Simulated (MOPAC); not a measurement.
# C4H8O (tetrahydrofuran): PM6-D3H4

What is the vertical ionisation energy of C4H8O (tetrahydrofuran) at PM6-D3H4? 

The calculation is run with MOPAC 23.2.5.

8 further runs of the same task are left out: 8 set aside as unsound or not needed.

### 1 The molecule

C4H8O has 13 atoms, charge 0, and is taken as a singlet. As SMILES, `C1CCOC1`. Geometry: optimised at PM6-D3H4. This is one conformer, not always the lowest.

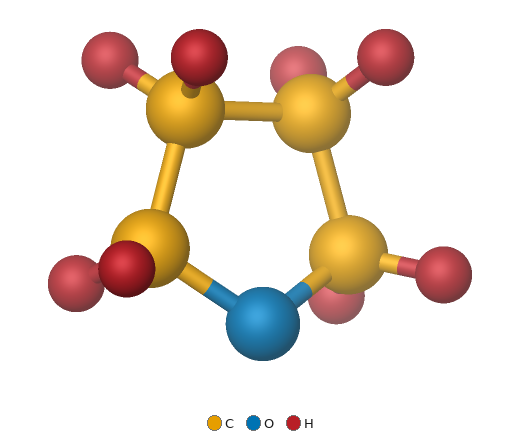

Viewed from a chosen angle; carbon amber, oxygen blue, hydrogen red.

### 2 Vibrational wavenumbers at PM6-D3H4

The input, job.mop:

```
THERMO(298,398,100) FORCE PM6-D3H4 AUX(PRECISION=9) THREADS=1
C4H8O frequencies

C     -0.676817 +1     0.720257 +1     0.494242 +1
C     -0.341716 +1    -0.769890 +1     0.714322 +1
C      0.615838 +1    -1.144959 +1    -0.428718 +1
O      1.111887 +1     0.090841 +1    -0.999106 +1
C      0.189184 +1     1.166774 +1    -0.696338 +1
H     -0.428224 +1     1.310815 +1     1.403047 +1
H     -1.756361 +1     0.851420 +1     0.264687 +1
H     -1.260295 +1    -1.393633 +1     0.683373 +1
H      0.156745 +1    -0.909550 +1     1.699121 +1
H      1.536311 +1    -1.660757 +1    -0.087871 +1
H      0.101765 +1    -1.688215 +1    -1.248854 +1
H     -0.409366 +1     1.332955 +1    -1.615995 +1
H      0.856267 +1     2.021594 +1    -0.462831 +1
```

Started as:

```
$ mopac job.mop
```

job.out:

```text
MOPAC v23.2.5
PM6-D3H4 CALCULATION RESULTS
[...]
           Empirical Formula: C4 H8 O  =    13 atoms
      MOLECULAR POINT GROUP   :   C1
[...]
 DIPOLE           X         Y         Z       TOTAL
 POINT-CHG.    -0.030    -2.175    -0.795     2.316
 HYBRID         0.001     0.046     0.059     0.075
 SUM           -0.028    -2.129    -0.736     2.253
          GRADIENT NORM =   0.11452
[...]
          ZERO POINT ENERGY      67.694 KCAL/MOL
[...]
 FREQUENCY            24.66         C  1 -- C  2         +15.8% (999.0%)      0.0%
[...]
 FREQUENCY           129.16         C  3 -- O  4         +16.3% (338.2%)      0.0%
[...]
 FREQUENCY          2760.71         C  5 -- H 13         +43.0% ( 63.8%)     98.3%
[...]
 FREQUENCY          2761.74         C  3 -- H 10         +43.7% ( 64.3%)     98.3%
[...]
 FREQUENCY          2781.21         C  1 -- H  7         +25.3% ( 49.0%)     97.6%
[...]
 FREQUENCY          2787.58         C  2 -- H  8         +25.7% ( 49.2%)     98.2%
[...]
   TEMP. (K)   PARTITION FUNCTION   H.O.F.    ENTHALPY  HEAT CAPACITY ENTROPY
                                   KCAL/MOL   CAL/MOLE    CAL/K/MOL  CAL/K/MOL
 298.00  VIB.     0.2365D+02                  1491.4484    11.4225    11.2911
         ROT.     0.6451D+05                   888.2803     2.9808    24.9881
         INT.     0.1526D+07                  2379.7287    14.4033    36.2793
         TRA.     0.5920D+27                  1480.4672     4.9680    38.7410
         TOT.                      -45.273    3860.1958    19.3714    75.0202
 298.00  VIB.     0.2365D+02                  1491.4484    11.4225    11.2911
         ROT.     0.6451D+05                   888.2803     2.9808    24.9881
[...]
           FORCE CONSTANT IN CARTESIAN COORDINATES (Millidynes/A)
    ATOM   CHEMICAL       X               Y               Z
   NUMBER   SYMBOL  FORCE CONSTANT  FORCE CONSTANT  FORCE CONSTANT
      1       C        6.908523        7.232676        6.565621
      2       C        6.897968        7.261648        6.572156
      3       C        7.098097        6.780740        6.427846
      4       O        7.063176        4.745782        1.552585
      5       C        7.067890        6.767403        6.442046
      6       H        1.173260        1.680678        2.754487
      7       H        1.177520        1.290789        3.138739
      8       H        1.185038        1.492574        2.925711
      9       H        1.171308        1.451613        2.986752
     10       H        2.349651        0.904005        2.323846
[...]
 * JOB ENDED NORMALLY *
[...]
```

Wall time 0.26 s (1 thread of Arm Neoverse N1, shared host).

### 3 The doublet cation: the energy at PM6-D3H4

The input, input.mop:

```
1SCF DOUBLET DISP CHARGE=1 PM6-D3H4 AUX(PRECISION=9) THREADS=1
C4H8O charge 1

C -0.676817 1 0.720257 1 0.494242 1
C -0.341716 1 -0.769890 1 0.714322 1
C 0.615838 1 -1.144959 1 -0.428718 1
O 1.111887 1 0.090841 1 -0.999106 1
C 0.189184 1 1.166774 1 -0.696338 1
H -0.428224 1 1.310815 1 1.403047 1
H -1.756361 1 0.851420 1 0.264687 1
H -1.260295 1 -1.393633 1 0.683373 1
H 0.156745 1 -0.909550 1 1.699121 1
H 1.536311 1 -1.660757 1 -0.087871 1
H 0.101765 1 -1.688215 1 -1.248854 1
H -0.409366 1 1.332955 1 -1.615995 1
H 0.856267 1 2.021594 1 -0.462831 1
```

Started as:

```
$ mopac input.mop
```

input.out (excerpt; [...] marks lines left out):

```text
MOPAC v23.2.5
PM6-D3H4 CALCULATION RESULTS
[...]
           Empirical Formula: C4 H8 O  =    13 atoms
      MOLECULAR POINT GROUP   :   C1
[...]
     SCF FIELD WAS ACHIEVED
[...]
                              SUM =        161.75419 KCAL/MOL = FINAL HEAT OF FORMATION
          TOTAL ENERGY            =       -881.43811 EV
          ELECTRONIC ENERGY       =      -3384.55590 EV
          CORE-CORE REPULSION     =       2503.11780 EV
          COSMO AREA              =        112.95 SQUARE ANGSTROMS
          COSMO VOLUME            =         99.68 CUBIC ANGSTROMS
          IONIZATION POTENTIAL    =         16.719395 EV
          ALPHA SOMO LUMO (EV)    =        -16.849 -5.271
          BETA  SOMO LUMO (EV)    =        -16.719 -8.412
          NO. OF ALPHA ELECTRONS  =         15
          NO. OF BETA  ELECTRONS  =         14
          MOLECULAR WEIGHT        =         72.1066         POINT GROUP:  C1
[...]
                             CARTESIAN COORDINATES
   1    C       -0.676817000     0.720257000     0.494242000
[...]
              NET ATOMIC CHARGES AND DIPOLE CONTRIBUTIONS
  ATOM NO.   TYPE          CHARGE      No. of ELECS.   s-Pop       p-Pop
    1          C          -0.284482        4.2845     1.10657     3.17791
    2          C          -0.281886        4.2819     1.10669     3.17519
    3          C          -0.157177        4.1572     1.14932     3.00786
    4          O           0.198896        5.8011     1.89487     3.90623
    5          C          -0.156676        4.1567     1.14961     3.00706
    6          H           0.193095        0.8069     0.80690
    7          H           0.192011        0.8080     0.80799
    8          H           0.194557        0.8054     0.80544
    9          H           0.190939        0.8091     0.80906
   10          H           0.222883        0.7771     0.77712
   11          H           0.231950        0.7680     0.76805
   12          H           0.231671        0.7683     0.76833
[...]
 DIPOLE           X         Y         Z       TOTAL
 POINT-CHG.     0.083    -0.068    -0.834     0.841
 HYBRID         0.350     0.025    -0.358     0.501
 SUM            0.433    -0.043    -1.192     1.269
[...]
                    (S**2)  =    0.771236
[...]
 * JOB ENDED NORMALLY *
[...]
```

Run time: 0.06 s. Hardware: 1 thread of Arm Neoverse N1, shared host.

### 4 Summary of results

At PM6-D3H4:

```
                                          quantity           value
                run 2, PM6-D3H4: heat of formation  -45.3 kcal/mol
       run 2, PM6-D3H4: lowest harmonic wavenumber         25 cm⁻¹
      run 2, PM6-D3H4: highest harmonic wavenumber       2788 cm⁻¹
                run 2, PM6-D3H4: zero-point energy    283.2 kJ/mol
                      doublet cation: total energy    -32.39225 Eh
        doublet cation: HOMO energy (over α and β)       -16.72 eV
        doublet cation: LUMO energy (over α and β)        -8.41 eV
                 doublet cation: dispersion energy    -5.31 kJ/mol
                 doublet cation: heat of formation  161.8 kcal/mol
                              doublet cation: ⟨S²⟩           0.771
vertical ionisation energy (to the doublet cation)        8.978 eV
```

In words: Removing an electron at fixed nuclei costs 8.98 eV (207 kcal/mol). All 33 modes (run 2, PM6-D3H4) are real, though the softest (25 cm⁻¹) is within numerical noise.
